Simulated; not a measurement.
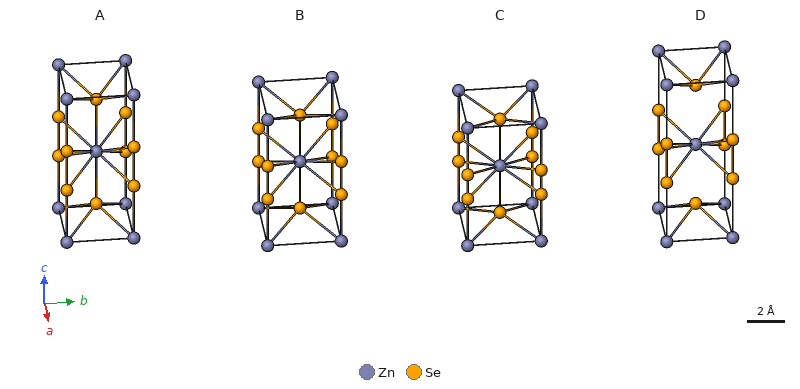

4 geometries from one relaxation of crystalline ZnSe2 (a generated structure, set up in I4/mmm) (coarse preliminary run), in shuffled order. Style: ball-and-stick. Shown: the conventional cell (2 times the calculation's cell), from a free direction. Lengths and directions refer to the drawn axes.

Theory: DFT PBE, scalar-relativistic, plane waves, PAW. Settings: plane-wave cutoff 420 eV; k-point mesh 6 × 6 × 6; occupations gaussian; smearing width 0.1 eV; no spin polarisation; cell and atoms relaxed; force threshold 0.04 eV/Å; at most 70 steps.

Put them in the order of the run, from the start to the converged end.

Answer. C, B, A, D. They are steps 0, 2, 5, 12, at +5142 meV per atom, +462 meV per atom, +41.0 meV per atom relative to the last. The largest moves relative to the cell, 0.21 Å, are those of Se atoms. Zn stays in place. The volume changes by +7.4 %, with a = b 4.034 → 3.618 Å (−10.3 %), c 7.443 → 9.942 Å (+33.6 %). Some distances before and after: Se–Se 1.533 → 2.464 Å, Se–Zn 2.955 → 3.739 Å, Se–Zn 2.954 → 2.840 Å. Bond angles that change, for instance: Zn–Se–Zn 149.9° → 128.6°, Zn–Se–Se 75.0° → 64.3°, Zn–Se–Zn 86.1° → 79.2°. The space group stays I4/mmm (No. 139). Over 10 accepted moves (12 points after the start) the energy falls by 5142 meV per atom. Largest force component: 61 eV/Å at the start, 0.027 eV/Å at the end. Pressure: 90.70 GPa at the start and −0.04 GPa at the end. The SCF was repeated twice at an unchanged geometry on a basis and grid sized afresh for the cell, which shifted the energy by 17.3 meV per atom at most. The run took 51 s on 1 thread of Intel(R) Xeon(R) Processor @ 2.70GHz (shared host), peak memory 0.43 GiB.
